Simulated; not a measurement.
Run report: GeH$_{4}$O, molecular dynamics (part 1 of 3)

GeH$_{4}$O, computed with RKS B3LYP/def2-SVP.

It belongs to a series of runs on one base structure; here: dynamics from the highest image of the converged band. Figures and captions count atoms from 1; the log counts them from 0 in places.

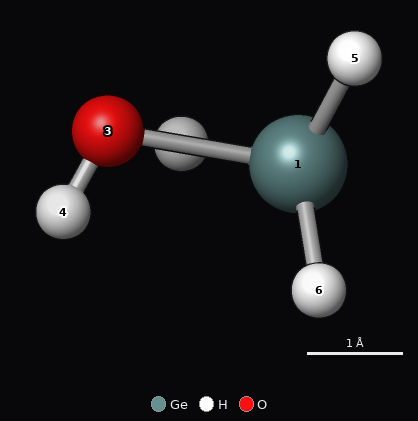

The starting structure (ball-and-stick view, seen at a tilt; atoms are numbered from 1 in the order of the input). Sticks mark near contacts. Bond lengths as drawn: Ge–H 1.55 to 1.62 Å, Ge–O 2.04 Å and H–O 0.97 Å.

The input
```yaml
crystal:
  periodic: [false, false, false]
  atoms:
    - { symbol: Ge, position_ang: [-0.220257, -0.004736, 0.310071] }
    - { symbol: H, position_ang: [0.901157, -0.031513, 1.480405] }
    - { symbol: O, position_ang: [1.819145, 0.013368, 0.406038] }
    - { symbol: H, position_ang: [2.152817, -0.896449, 0.32786] }
    - { symbol: H, position_ang: [-0.51819, 1.220164, -0.597219] }
    - { symbol: H, position_ang: [-0.550173, -1.252934, -0.564757] }
basis:
  gaussian: { orbitals: def2-SVP }
hamiltonian:
  xc: b3lyp
md:
  timestep: 0.5
  n_steps: 200
  ensemble: nve
  temperature: 100.0
  initial_velocities: maxwell_boltzmann
  seed: 4042
```

Run on 1 thread of Arm Neoverse V1, 24 GiB of memory available, shared host.

Command:
```bash
dft run input.yaml --threads 1 --pin off --max-ram 2048MiB --backend cpu --events-out ev --progress --plain --runs-dir out
```

What the program printed
```
Engine: dft, aarch64-unknown-linux-gnu
Functional definition: B3LYP
  parameter a0 = 0.2
  parameter ax = 0.72
  parameter ac = 0.81
  exchange = (1 - a0 - ax)*slater_x + ax*b88_x + a0*exact_x
  correlation = (1 - ac)*vwn_rpa_c + ac*lyp_c
705 factors; integrals over basis functions are off by at most 2.6e-4 eV
mean field evaluation 1: about -58615.1082 eV, gradient 5.5e1 eV
mean field evaluation 2: about -58567.7439 eV, gradient 1.5e2 eV
mean field evaluation 4: about -58620.5118 eV, gradient 7.0e0 eV
mean field evaluation 8: about -58620.6413 eV, gradient 1.4e-1 eV
mean field -58620.64135264 eV, -2154.2688352118 hartree, gradient 4.1e-5 eV, S^2 0.000000; 0 other end points of the search recorded, 0 dependent functions left out
the calculation of the forces begins
reference -58620.64155820 eV, -2154.2688427659 hartree; 22, 22 occupied and 44, 44 virtual orbitals, 705 factors
md step     0: t =     0.00 fs  T =   100.0 K  F+E_penalty+E_count = -58620.64135264 eV  E_kin = 0.051704 eV  conserved = -58620.58964864 eV  (24 SCF iters)
these checks for a lower state are left out or cut short: starts, cluster_reference, orbital_swaps, neighbouring_geometries, increment
705 factors; integrals over basis functions are off by at most 2.6e-4 eV
mean field evaluation 16: about -58620.6364 eV, gradient 4.3e-1 eV
mean field -58620.64079800 eV, -2154.2688148291 hartree, gradient 3.2e-5 eV, S^2 0.000000; 0 other end points of the search recorded, 0 dependent functions left out
the calculation of the forces begins
reference -58620.64100343 eV, -2154.2688223783 hartree; 22, 22 occupied and 44, 44 virtual orbitals, 705 factors
md step     1: t =     0.50 fs  T =    98.9 K  F+E_penalty+E_count = -58620.64079800 eV  E_kin = 0.051152 eV  conserved = -58620.58964564 eV  (25 SCF iters)
[... from here on the SCF iterations and repeated set-up lines of each step are left out, up to the last step ...]
md step     2: t =     1.00 fs  T =    95.9 K  F+E_penalty+E_count = -58620.63921985 eV  E_kin = 0.049585 eV  conserved = -58620.58963492 eV  (26 SCF iters)
md step     3: t =     1.50 fs  T =    91.2 K  F+E_penalty+E_count = -58620.63679197 eV  E_kin = 0.047175 eV  conserved = -58620.58961746 eV  (25 SCF iters)
md step     4: t =     2.00 fs  T =    85.5 K  F+E_penalty+E_count = -58620.63379602 eV  E_kin = 0.044201 eV  conserved = -58620.58959499 eV  (24 SCF iters)
md step     5: t =     2.50 fs  T =    79.3 K  F+E_penalty+E_count = -58620.63059029 eV  E_kin = 0.041020 eV  conserved = -58620.58957033 eV  (23 SCF iters)
md step     6: t =     3.00 fs  T =    73.5 K  F+E_penalty+E_count = -58620.62756720 eV  E_kin = 0.038021 eV  conserved = -58620.58954631 eV  (24 SCF iters)
md step     7: t =     3.50 fs  T =    68.8 K  F+E_penalty+E_count = -58620.62510877 eV  E_kin = 0.035583 eV  conserved = -58620.58952541 eV  (23 SCF iters)
md step     8: t =     4.00 fs  T =    65.8 K  F+E_penalty+E_count = -58620.62354768 eV  E_kin = 0.034038 eV  conserved = -58620.58950925 eV  (24 SCF iters)
md step     9: t =     4.50 fs  T =    65.1 K  F+E_penalty+E_count = -58620.62314224 eV  E_kin = 0.033644 eV  conserved = -58620.58949811 eV  (23 SCF iters)
md step    10: t =     5.00 fs  T =    66.9 K  F+E_penalty+E_count = -58620.62407150 eV  E_kin = 0.034581 eV  conserved = -58620.58949085 eV  (26 SCF iters)
md step    11: t =     5.50 fs  T =    71.5 K  F+E_penalty+E_count = -58620.62645335 eV  E_kin = 0.036968 eV  conserved = -58620.58948498 eV  (25 SCF iters)
md step    12: t =     6.00 fs  T =    79.1 K  F+E_penalty+E_count = -58620.63038436 eV  E_kin = 0.040907 eV  conserved = -58620.58947699 eV  (25 SCF iters)
md step    13: t =     6.50 fs  T =    90.0 K  F+E_penalty+E_count = -58620.63599638 eV  E_kin = 0.046534 eV  conserved = -58620.58946222 eV  (25 SCF iters)
md step    14: t =     7.00 fs  T =   104.6 K  F+E_penalty+E_count = -58620.64352556 eV  E_kin = 0.054089 eV  conserved = -58620.58943640 eV  (25 SCF iters)
md step    15: t =     7.50 fs  T =   123.8 K  F+E_penalty+E_count = -58620.65338335 eV  E_kin = 0.063988 eV  conserved = -58620.58939541 eV  (25 SCF iters)
md step    16: t =     8.00 fs  T =   148.7 K  F+E_penalty+E_count = -58620.66622492 eV  E_kin = 0.076890 eV  conserved = -58620.58933542 eV  (25 SCF iters)
md step    17: t =     8.50 fs  T =   181.3 K  F+E_penalty+E_count = -58620.68300940 eV  E_kin = 0.093755 eV  conserved = -58620.58925477 eV  (25 SCF iters)
md step    18: t =     9.00 fs  T =   224.1 K  F+E_penalty+E_count = -58620.70503724 eV  E_kin = 0.115883 eV  conserved = -58620.58915386 eV  (25 SCF iters)
md step    19: t =     9.50 fs  T =   280.3 K  F+E_penalty+E_count = -58620.73395039 eV  E_kin = 0.144911 eV  conserved = -58620.58903942 eV  (26 SCF iters)
md step    20: t =    10.00 fs  T =   353.4 K  F+E_penalty+E_count = -58620.77164863 eV  E_kin = 0.182719 eV  conserved = -58620.58892917 eV  (24 SCF iters)
md step    21: t =    10.50 fs  T =   447.1 K  F+E_penalty+E_count = -58620.82004463 eV  E_kin = 0.231182 eV  conserved = -58620.58886230 eV  (24 SCF iters)
md step    22: t =    11.00 fs  T =   564.0 K  F+E_penalty+E_count = -58620.88051519 eV  E_kin = 0.291602 eV  conserved = -58620.58891347 eV  (24 SCF iters)
md step    23: t =    11.50 fs  T =   703.3 K  F+E_penalty+E_count = -58620.95285685 eV  E_kin = 0.363652 eV  conserved = -58620.58920486 eV  (24 SCF iters)
md step    24: t =    12.00 fs  T =   858.2 K  F+E_penalty+E_count = -58621.03361179 eV  E_kin = 0.443722 eV  conserved = -58620.58989016 eV  (24 SCF iters)
md step    25: t =    12.50 fs  T =  1011.6 K  F+E_penalty+E_count = -58621.11408684 eV  E_kin = 0.523038 eV  conserved = -58620.59104861 eV  (24 SCF iters)
md step    26: t =    13.00 fs  T =  1135.8 K  F+E_penalty+E_count = -58621.17969870 eV  E_kin = 0.587273 eV  conserved = -58620.59242571 eV  (24 SCF iters)
md step    27: t =    13.50 fs  T =  1201.4 K  F+E_penalty+E_count = -58621.21429309 eV  E_kin = 0.621153 eV  conserved = -58620.59314047 eV  (24 SCF iters)
md step    28: t =    14.00 fs  T =  1200.9 K  F+E_penalty+E_count = -58621.21288800 eV  E_kin = 0.620916 eV  conserved = -58620.59197240 eV  (24 SCF iters)
md step    29: t =    14.50 fs  T =  1176.6 K  F+E_penalty+E_count = -58621.19729159 eV  E_kin = 0.608331 eV  conserved = -58620.58896107 eV  (24 SCF iters)
md step    30: t =    15.00 fs  T =  1210.1 K  F+E_penalty+E_count = -58621.21244970 eV  E_kin = 0.625669 eV  conserved = -58620.58678026 eV  (24 SCF iters)
md step    31: t =    15.50 fs  T =  1354.7 K  F+E_penalty+E_count = -58621.28862209 eV  E_kin = 0.700456 eV  conserved = -58620.58816592 eV  (23 SCF iters)
md step    32: t =    16.00 fs  T =  1574.1 K  F+E_penalty+E_count = -58621.40574300 eV  E_kin = 0.813853 eV  conserved = -58620.59189008 eV  (24 SCF iters)
md step    33: t =    16.50 fs  T =  1771.0 K  F+E_penalty+E_count = -58621.51021863 eV  E_kin = 0.915679 eV  conserved = -58620.59454012 eV  (24 SCF iters)
md step    34: t =    17.00 fs  T =  1870.3 K  F+E_penalty+E_count = -58621.56176530 eV  E_kin = 0.967031 eV  conserved = -58620.59473472 eV  (24 SCF iters)
md step    35: t =    17.50 fs  T =  1860.1 K  F+E_penalty+E_count = -58621.55509025 eV  E_kin = 0.961766 eV  conserved = -58620.59332436 eV  (24 SCF iters)
md step    36: t =    18.00 fs  T =  1776.1 K  F+E_penalty+E_count = -58621.50986171 eV  E_kin = 0.918340 eV  conserved = -58620.59152169 eV  (24 SCF iters)
md step    37: t =    18.50 fs  T =  1669.5 K  F+E_penalty+E_count = -58621.45322394 eV  E_kin = 0.863219 eV  conserved = -58620.59000506 eV  (24 SCF iters)
md step    38: t =    19.00 fs  T =  1585.9 K  F+E_penalty+E_count = -58621.40896790 eV  E_kin = 0.819992 eV  conserved = -58620.58897611 eV  (24 SCF iters)
md step    39: t =    19.50 fs  T =  1557.5 K  F+E_penalty+E_count = -58621.39371413 eV  E_kin = 0.805285 eV  conserved = -58620.58842924 eV  (24 SCF iters)
md step    40: t =    20.00 fs  T =  1601.7 K  F+E_penalty+E_count = -58621.41649172 eV  E_kin = 0.828162 eV  conserved = -58620.58832946 eV  (24 SCF iters)
md step    41: t =    20.50 fs  T =  1722.0 K  F+E_penalty+E_count = -58621.47901848 eV  E_kin = 0.890329 eV  conserved = -58620.58868950 eV  (24 SCF iters)
md step    42: t =    21.00 fs  T =  1906.7 K  F+E_penalty+E_count = -58621.57544415 eV  E_kin = 0.985858 eV  conserved = -58620.58958575 eV  (24 SCF iters)
md step    43: t =    21.50 fs  T =  2127.9 K  F+E_penalty+E_count = -58621.69132576 eV  E_kin = 1.100215 eV  conserved = -58620.59111090 eV  (24 SCF iters)
md step    44: t =    22.00 fs  T =  2339.2 K  F+E_penalty+E_count = -58621.80266612 eV  E_kin = 1.209460 eV  conserved = -58620.59320646 eV  (24 SCF iters)
md step    45: t =    22.50 fs  T =  2480.4 K  F+E_penalty+E_count = -58621.87774627 eV  E_kin = 1.282455 eV  conserved = -58620.59529100 eV  (23 SCF iters)
md step    46: t =    23.00 fs  T =  2497.3 K  F+E_penalty+E_count = -58621.88709887 eV  E_kin = 1.291213 eV  conserved = -58620.59588557 eV  (23 SCF iters)
md step    47: t =    23.50 fs  T =  2383.7 K  F+E_penalty+E_count = -58621.82569924 eV  E_kin = 1.232444 eV  conserved = -58620.59325477 eV  (23 SCF iters)
md step    48: t =    24.00 fs  T =  2218.9 K  F+E_penalty+E_count = -58621.73540963 eV  E_kin = 1.147246 eV  conserved = -58620.58816338 eV  (22 SCF iters)
md step    49: t =    24.50 fs  T =  2135.6 K  F+E_penalty+E_count = -58621.68964696 eV  E_kin = 1.104214 eV  conserved = -58620.58543314 eV  (23 SCF iters)
md step    50: t =    25.00 fs  T =  2200.9 K  F+E_penalty+E_count = -58621.72626515 eV  E_kin = 1.137966 eV  conserved = -58620.58829932 eV  (23 SCF iters)
md step    51: t =    25.50 fs  T =  2344.0 K  F+E_penalty+E_count = -58621.80518915 eV  E_kin = 1.211935 eV  conserved = -58620.59325462 eV  (23 SCF iters)
md step    52: t =    26.00 fs  T =  2434.7 K  F+E_penalty+E_count = -58621.85445656 eV  E_kin = 1.258861 eV  conserved = -58620.59559587 eV  (23 SCF iters)
md step    53: t =    26.50 fs  T =  2400.9 K  F+E_penalty+E_count = -58621.83612770 eV  E_kin = 1.241366 eV  conserved = -58620.59476123 eV  (23 SCF iters)
md step    54: t =    27.00 fs  T =  2255.7 K  F+E_penalty+E_count = -58621.75885222 eV  E_kin = 1.166304 eV  conserved = -58620.59254836 eV  (23 SCF iters)
md step    55: t =    27.50 fs  T =  2057.6 K  F+E_penalty+E_count = -58621.65428398 eV  E_kin = 1.063865 eV  conserved = -58620.59041947 eV  (23 SCF iters)
md step    56: t =    28.00 fs  T =  1868.3 K  F+E_penalty+E_count = -58621.55493354 eV  E_kin = 0.966003 eV  conserved = -58620.58893039 eV  (24 SCF iters)
md step    57: t =    28.50 fs  T =  1733.6 K  F+E_penalty+E_count = -58621.48448034 eV  E_kin = 0.896356 eV  conserved = -58620.58812441 eV  (24 SCF iters)
md step    58: t =    29.00 fs  T =  1679.2 K  F+E_penalty+E_count = -58621.45612383 eV  E_kin = 0.868215 eV  conserved = -58620.58790907 eV  (24 SCF iters)
md step    59: t =    29.50 fs  T =  1712.1 K  F+E_penalty+E_count = -58621.47348625 eV  E_kin = 0.885245 eV  conserved = -58620.58824134 eV  (24 SCF iters)
md step    60: t =    30.00 fs  T =  1821.9 K  F+E_penalty+E_count = -58621.53115486 eV  E_kin = 0.941983 eV  conserved = -58620.58917187 eV  (24 SCF iters)
md step    61: t =    30.50 fs  T =  1979.2 K  F+E_penalty+E_count = -58621.61409751 eV  E_kin = 1.023308 eV  conserved = -58620.59078983 eV  (24 SCF iters)
md step    62: t =    31.00 fs  T =  2135.0 K  F+E_penalty+E_count = -58621.69690318 eV  E_kin = 1.103888 eV  conserved = -58620.59301479 eV  (24 SCF iters)
md step    63: t =    31.50 fs  T =  2226.0 K  F+E_penalty+E_count = -58621.74613458 eV  E_kin = 1.150952 eV  conserved = -58620.59518268 eV  (24 SCF iters)
md step    64: t =    32.00 fs  T =  2197.2 K  F+E_penalty+E_count = -58621.73172159 eV  E_kin = 1.136036 eV  conserved = -58620.59568574 eV  (24 SCF iters)
md step    65: t =    32.50 fs  T =  2046.6 K  F+E_penalty+E_count = -58621.65099773 eV  E_kin = 1.058181 eV  conserved = -58620.59281625 eV  (24 SCF iters)
md step    66: t =    33.00 fs  T =  1861.8 K  F+E_penalty+E_count = -58621.55034789 eV  E_kin = 0.962616 eV  conserved = -58620.58773150 eV  (24 SCF iters)
md step    67: t =    33.50 fs  T =  1776.7 K  F+E_penalty+E_count = -58621.50412775 eV  E_kin = 0.918643 eV  conserved = -58620.58548514 eV  (24 SCF iters)
md step    68: t =    34.00 fs  T =  1848.2 K  F+E_penalty+E_count = -58621.54430144 eV  E_kin = 0.955593 eV  conserved = -58620.58870844 eV  (24 SCF iters)
md step    69: t =    34.50 fs  T =  1996.1 K  F+E_penalty+E_count = -58621.62548935 eV  E_kin = 1.032067 eV  conserved = -58620.59342277 eV  (23 SCF iters)
md step    70: t =    35.00 fs  T =  2093.0 K  F+E_penalty+E_count = -58621.67751096 eV  E_kin = 1.082170 eV  conserved = -58620.59534128 eV  (24 SCF iters)
md step    71: t =    35.50 fs  T =  2074.4 K  F+E_penalty+E_count = -58621.66690975 eV  E_kin = 1.072556 eV  conserved = -58620.59435411 eV  (24 SCF iters)
md step    72: t =    36.00 fs  T =  1956.0 K  F+E_penalty+E_count = -58621.60359408 eV  E_kin = 1.011323 eV  conserved = -58620.59227142 eV  (24 SCF iters)
md step    73: t =    36.50 fs  T =  1791.6 K  F+E_penalty+E_count = -58621.51671452 eV  E_kin = 0.926338 eV  conserved = -58620.59037668 eV  (24 SCF iters)
md step    74: t =    37.00 fs  T =  1635.8 K  F+E_penalty+E_count = -58621.43487698 eV  E_kin = 0.845794 eV  conserved = -58620.58908324 eV  (24 SCF iters)
md step    75: t =    37.50 fs  T =  1528.3 K  F+E_penalty+E_count = -58621.37854065 eV  E_kin = 0.790168 eV  conserved = -58620.58837268 eV  (24 SCF iters)
md step    76: t =    38.00 fs  T =  1491.5 K  F+E_penalty+E_count = -58621.35932095 eV  E_kin = 0.771172 eV  conserved = -58620.58814903 eV  (24 SCF iters)
md step    77: t =    38.50 fs  T =  1532.9 K  F+E_penalty+E_count = -58621.38096927 eV  E_kin = 0.792581 eV  conserved = -58620.58838799 eV  (23 SCF iters)
md step    78: t =    39.00 fs  T =  1644.8 K  F+E_penalty+E_count = -58621.43961123 eV  E_kin = 0.850451 eV  conserved = -58620.58916028 eV  (24 SCF iters)
md step    79: t =    39.50 fs  T =  1803.0 K  F+E_penalty+E_count = -58621.52281901 eV  E_kin = 0.932247 eV  conserved = -58620.59057166 eV  (24 SCF iters)
md step    80: t =    40.00 fs  T =  1964.9 K  F+E_penalty+E_count = -58621.60850907 eV  E_kin = 1.015923 eV  conserved = -58620.59258630 eV  (24 SCF iters)
md step    81: t =    40.50 fs  T =  2073.0 K  F+E_penalty+E_count = -58621.66649892 eV  E_kin = 1.071831 eV  conserved = -58620.59466794 eV  (23 SCF iters)
md step    82: t =    41.00 fs  T =  2074.3 K  F+E_penalty+E_count = -58621.66790489 eV  E_kin = 1.072487 eV  conserved = -58620.59541792 eV  (24 SCF iters)
md step    83: t =    41.50 fs  T =  1959.7 K  F+E_penalty+E_count = -58621.60636461 eV  E_kin = 1.013232 eV  conserved = -58620.59313302 eV  (24 SCF iters)
md step    84: t =    42.00 fs  T =  1802.4 K  F+E_penalty+E_count = -58621.52025247 eV  E_kin = 0.931888 eV  conserved = -58620.58836486 eV  (24 SCF iters)
md step    85: t =    42.50 fs  T =  1729.9 K  F+E_penalty+E_count = -58621.48001932 eV  E_kin = 0.894428 eV  conserved = -58620.58559139 eV  (24 SCF iters)
md step    86: t =    43.00 fs  T =  1811.2 K  F+E_penalty+E_count = -58621.52463611 eV  E_kin = 0.936464 eV  conserved = -58620.58817252 eV  (24 SCF iters)
md step    87: t =    43.50 fs  T =  1980.7 K  F+E_penalty+E_count = -58621.61713956 eV  E_kin = 1.024090 eV  conserved = -58620.59304911 eV  (23 SCF iters)
md step    88: t =    44.00 fs  T =  2107.7 K  F+E_penalty+E_count = -58621.68533775 eV  E_kin = 1.089766 eV  conserved = -58620.59557149 eV  (23 SCF iters)
```

Cost: the B3LYP/def2-SVP dynamics run behind this (6 atoms in its input) took 5 min of wall time on one thread of Arm Neoverse V1. The machine was shared, so the time is rough. The program was a development build.
